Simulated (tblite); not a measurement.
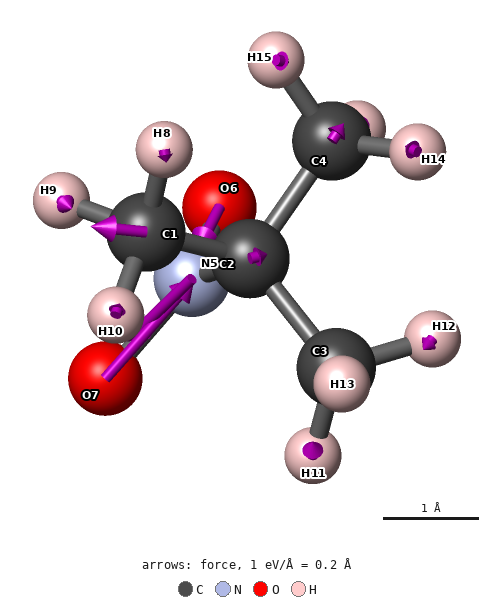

Starting geometry of C4H9NO2 with the computed forces as purple arrows. The picture is a ball-and-stick view, seen face on.

All numbers below come from GFN2-xTB geometry optimisation, gas phase in tblite. 

> What follows when this structure is relaxed?

It isn't relaxed: the largest force vector, on an O atom, is 7.16 eV/Å. The final displacements have little in common with the starting forces (cosine between the two patterns 0.21). After 66 geometry steps the energy has fallen by 38.9 kcal/mol. An H atom moves most after the best rigid fit: 0.91 Å. Largest moves by element: H 0.91 Å, O 0.26 Å, C 0.12 Å, N 0.05 Å. Some distances before and after: N–O 1.401 → 1.208 Å, C–C 1.472 → 1.527 Å, N–O 1.253 → 1.205 Å, C–H 1.132 → 1.088 Å. Bond angles that change, for instance: C–C–H 105.1° → 110.7°, H–C–H 103.3° → 108.5°, C–C–N 111.3° → 106.4°. Among other motions, groups turn about C–C by about 40°, C–C by about 40°, C–C by about 35°.

The GFN2-xTB geometry optimisation behind this (16 atoms in its input) needed 0.27 s of wall time on one thread of Intel Xeon 6975P-C, with a peak memory of 0.18 GiB. The host was shared, so the time is rough.
